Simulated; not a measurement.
# Band line-up in WS₂ on MoS₂

One sheet of WS₂ on one of MoS₂. The atoms are relaxed. Colours show on which sheet each state lies. Computed with PBE (a plane-wave cutoff of 420 eV and 12 × 12 × 1 k-points). Zero is the highest filled state on the path.

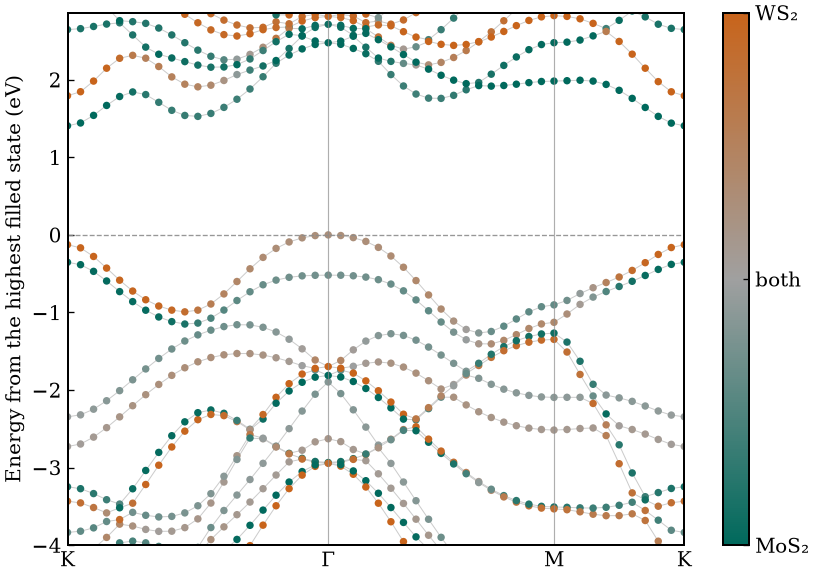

The highest filled state on the path, at Γ, lies on both; the lowest empty one, at K, lies mostly on MoS₂. The gap between them is 1.41 eV, which PBE as a rule makes too small. At a shared edge the sheets' states mix. Spin–orbit coupling, left out here, splits the top at K by about 0.4 eV in sheets of W, which can lift K above Γ. The functional's gap error differs between the two materials, which can move close edges past each other. In this stacking the facing S atoms sit right on top of each other, which isn't how such sheets settle by themselves. The run has no spin–orbit coupling, which matters for W.

The run (SCF, states at listed k-points, fields at the nuclei and DOS, PBE, MoWS4, 6 atoms, k-mesh 12×12×1, cutoff 420 eV) took 14 s on 4 threads of Arm Neoverse V1, shared host.
